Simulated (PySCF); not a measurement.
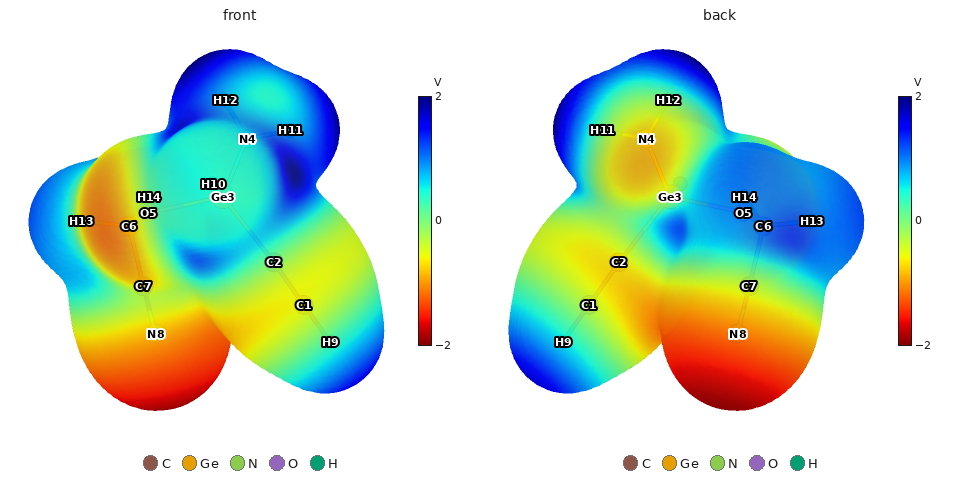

The picture shows: C4H6GeN2O. The molecular electrostatic potential painted on the density surface at 0.002 e/bohr³, seen from the front and from behind; red is negative and blue positive.

Geometry: GFN2-xTB.

All numbers below come from PySCF 2.14.0, CAM-B3LYP/def2-SVPD, SCF density, gas phase.

```csv
atom,x (Å),y (Å),z (Å)
C,-1.9939,2.0651,-0.2849
C,-1.5425,1.0466,0.1666
Ge,-0.7261,-0.5289,0.8629
N,-1.0005,-1.8365,-0.3696
O,1.0265,-0.3628,1.0046
C,1.9118,-0.1602,-0.0680
C,1.8893,1.2052,-0.5510
N,1.8451,2.2870,-0.9168
H,-2.4016,2.9528,-0.6784
H,-1.0251,-0.7767,2.3137
H,-1.9357,-1.9260,-0.7380
H,-0.6510,-2.7574,-0.1409
H,2.9240,-0.3879,0.2937
H,1.6791,-0.8209,-0.9159
```

Which sites attract a positive test charge, and which a negative one?

Answer. A positive charge is drawn to the negative regions and a negative charge to the positive ones. The most negative region (about −1.9 V, or −44 kcal/mol for a unit charge) lies over N8, the most positive (about +1.9 V, or +44 kcal/mol for a unit charge) over Ge3, H11 and H12. N8 is a likely acceptor of a hydrogen bond.

How polar is the molecule by this calculation?

Answer. Its dipole moment is 4.29 D.

The TDDFT CAM-B3LYP/def2-SVPD run behind this (14 atoms in its input) took 2.3 min of wall time on one thread of Arm Neoverse N1, with a peak memory of 1 GiB. The host was shared, so the time is rough.
